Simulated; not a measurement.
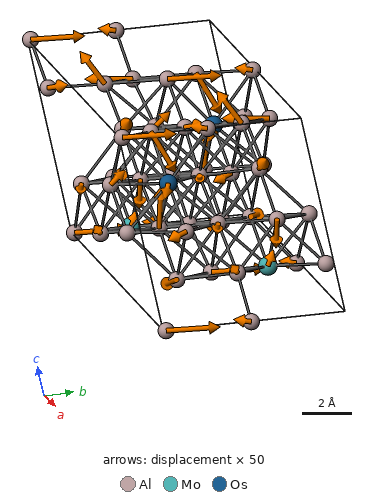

A relaxation of crystalline Al18MoOs (a generated structure, set up in Cm) (coarse preliminary run). The starting structure is drawn; orange arrows show the displacements (the part carried along by the change of the cell is left out), 50 times their true length.

The picture is a ball-and-stick view of the conventional cell (2 times the calculation's cell), seen slightly off an axis. Lengths and directions refer to the drawn axes.

Case: elements placed on the fcc lattice at random, relaxed further on a centred mesh.

These are results of DFT PBE, scalar-relativistic, plane waves, PAW, not measurements.

Input
```yaml
crystal:
  lattice:
    - [-6.0302305412, 3.9296165354, 2.1439635972]
    - [6.030256903, 3.9297321229, -2.1441156867]
    - [-1.8729840163, -3.9295668525, -6.020711665]
  atoms:
    - { symbol: Al, position: [0.0466191497, 0.3676369251, 0.9142715531] }
    - { symbol: Al, position: [0.1054633895, 0.7087889659, 0.8026112138] }
    - { symbol: Al, position: [0.5514516959, 0.858294154, 0.9097974876] }
    - { symbol: Al, position: [0.1496122724, 0.0533222533, 0.7029616398] }
    - { symbol: Al, position: [0.2095642299, 0.4074607083, 0.6036810166] }
    - { symbol: Al, position: [0.2455817605, 0.7439731345, 0.489632552] }
    - { symbol: Al, position: [0.5937592988, 0.1970905599, 0.8025608317] }
    - { symbol: Al, position: [0.6517522743, 0.5480407332, 0.6998126709] }
    - { symbol: Al, position: [0.6961871299, 0.8940946474, 0.6036824355] }
    - { symbol: Al, position: [0.3155670911, 0.1093049935, 0.3898152774] }
    - { symbol: Al, position: [0.3974177918, 0.8029698252, 0.2007733704] }
    - { symbol: Al, position: [0.0192647977, 0.0178123093, 0.0058210396] }
    - { symbol: Al, position: [0.7558365668, 0.2342035832, 0.4900785666] }
    - { symbol: Al, position: [0.7805524175, 0.5742884405, 0.389820963] }
    - { symbol: Al, position: [0.8603251406, 0.943505416, 0.3039225578] }
    - { symbol: Al, position: [0.4879174278, 0.4864764234, 0.0057903707] }
    - { symbol: Al, position: [0.8977730526, 0.3032582371, 0.2007211454] }
    - { symbol: Al, position: [0.939191825, 0.6568439171, 0.0961021571] }
    - { symbol: Mo, position: [0.3465448764, 0.4590822981, 0.3056648749] }
    - { symbol: Os, position: [0.4572765923, 0.1366239811, 0.0938230146] }
  symmetry: { detect: false }
basis:
  ecutwfc: 420
kpoints:
  mp_grid: { grid: [4, 4, 3] }
hamiltonian:
  xc: pbe
scf:
  occupations: { method: gaussian, width: 0.1 }
  lower_state_search: "off"
output:
  forces: true
  stress: true
  eigenvalues: true
relax:
  adjacent_minimum: "off"
  f_tol: 0.04
  max_steps: 25
  cell: { stress_tol: 0.3 }
```

Command:
```bash
dft run input.yaml --threads 4 --pin off --max-ram 9216MiB --backend cpu --events-out ev --progress --plain --runs-dir out
```

**Atoms of which element are displaced furthest, and by how much?**

Aluminium: up to 0.046 Å, against 0.015 Å for molybdenum.

**Describe the change and its energy.**

The energy falls by 65.4 meV per cell of the calculation in 3 accepted moves (4 points after the start). The largest force component goes from 0.14 to 0.029 eV/Å. The pressure goes from 0.02 to 0.03 GPa. The SCF was repeated once at an unchanged geometry on a basis and grid sized afresh for the cell, which shifted the energy by 1.2 meV per cell of the calculation at most. The largest move relative to the cell is that of Al12, 0.046 Å roughly along [1 3 0]. Largest moves by element: Al 0.046 Å, Mo 0.015 Å, Os 0.015 Å. The volume changes by +0.5 %, with a 12.611 → 12.481 Å (−1.0 %), b 7.859 → 7.845 Å (−0.2 %), c 8.803 → 8.756 Å (−0.5 %), α 90.0° → 90.8°, β 133.4° → 132.0°, γ 90.0° → 89.0°. Among the contacts that change: Al13–Al15 2.831 → 2.914 Å, Mo19–Os20 3.125 → 3.204 Å, Al3–Al12 2.919 → 2.997 Å, Al1–Al4 3.032 → 3.109 Å. The space group (tolerance 0.01 Å) goes from Cm (No. 8) to P1 (No. 1). Cost: 37 s on 4 threads of Intel(R) Xeon(R) 6975P-C (Granite Rapids) (shared host), peak memory 1.1 GiB.
